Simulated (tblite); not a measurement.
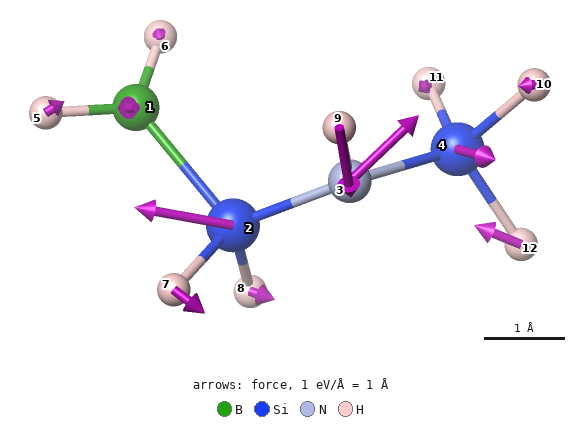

Starting geometry of BSi₂NH₈ with the computed forces as purple arrows. A ball-and-stick model, seen from a free direction.

Computed with tblite, GFN2-xTB geometry optimisation, gas phase. 

Is this structure relaxed? If not, where do the atoms go?

Answer. It isn't relaxed: the largest force vector, on Si atoms, is 1.28 eV/Å. The final displacements have little in common with the starting forces (cosine between the two patterns 0.27). Over 115 geometry steps the energy falls by 0.369 eV. The largest move after the best rigid fit is that of H9, 1.33 Å. Largest moves by element: H 1.33 Å, B 0.36 Å, Si 0.29 Å, N 0.13 Å. Among the contacts that change: N3–Si4 1.765 → 1.729 Å, N3–H9 1.041 → 1.008 Å, Si4–H12 1.494 → 1.471 Å, Si2–H8 1.472 → 1.485 Å. Bond angles that change, for instance: Si2–N3–Si4 116.8° → 130.2°, B1–Si2–H7 104.3° → 114.7°, N3–Si4–H11 114.4° → 107.3°. Among other motions, groups turn about B1–Si2 by about 60°.

Timing: the GFN2-xTB geometry optimisation behind this (12 atoms in its input) took 1.6 s of wall time on one thread of Intel Xeon at 2.5 GHz, with a peak memory of 0.18 GiB. The host was shared, so the time is rough.
